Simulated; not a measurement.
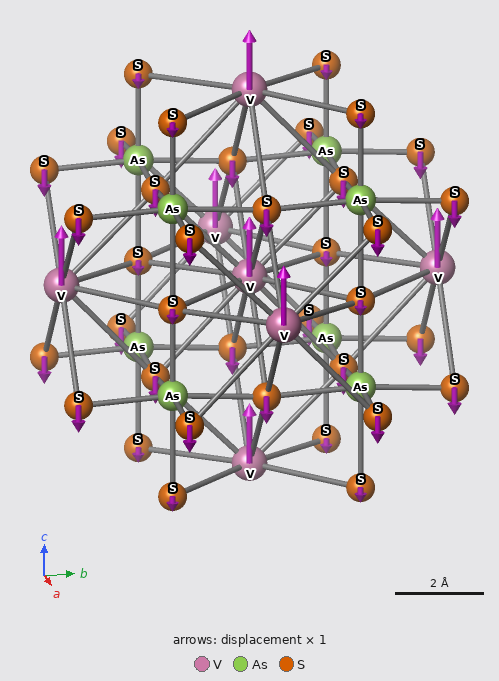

This is a relaxation of solid VAsS3 (built on the tetragonal perovskite type) (coarse preliminary run). The starting structure is drawn; purple arrows show the displacements (the part carried along by the change of the cell is left out), at their true length.

Style: ball-and-stick. Shown: the atoms within 5.8 Å of the atom that moves most (axes of the cell of the calculation), slightly off an axis.

Case: tetragonal perovskite type (P4mm, No. 99).

Computed with an electronic-structure code, DFT PBE, scalar-relativistic, plane waves, PAW. Set-up: plane-wave cutoff 420 eV; k-point mesh 4 × 4 × 4; occupations gaussian; smearing width 0.1 eV; collinear spin; cell and atoms relaxed; force threshold 0.04 eV/Å; at most 70 steps.

### Which element moves most?

Vanadium: up to 1.41 Å, against 0.64 Å for sulfur.

### Describe the change and its energy.

The largest move relative to the cell is that of the V atom, 1.41 Å along +c. Largest moves by element: V 1.41 Å, S 0.64 Å, As 0.23 Å. The volume changes by +46.7 %, with a = b 4.348 → 4.544 Å (+4.5 %), c 4.402 → 5.914 Å (+34.3 %). Among the contacts that change: S–V 3.141 → 5.578 Å, As–S 2.377 → 3.785 Å, S–V 3.076 → 3.740 Å, S–V 3.047 → 2.415 Å. Near contacts open, among them: As–S (2.38 → 3.78 Å). Among the angles between lasting bonds that change: S–V–S 91.0° → 140.4°, V–S–V 91.0° → 140.4°, S–As–S 173.0° → 130.3°. The space group stays P4mm (No. 99). The energy falls by 4.631 eV per cell of the calculation in 12 accepted moves (14 points after the start). Largest force component: 3.2 eV/Å at the start, 0.019 eV/Å at the end. The pressure goes from 23.71 to −0.07 GPa. The SCF was repeated twice at an unchanged geometry on a basis and grid sized afresh for the cell, which shifted the energy by 0.125 eV per cell of the calculation at most. The run took 2.6 min on 1 thread of Arm Neoverse V2, on a shared host, peak memory 0.42 GiB.
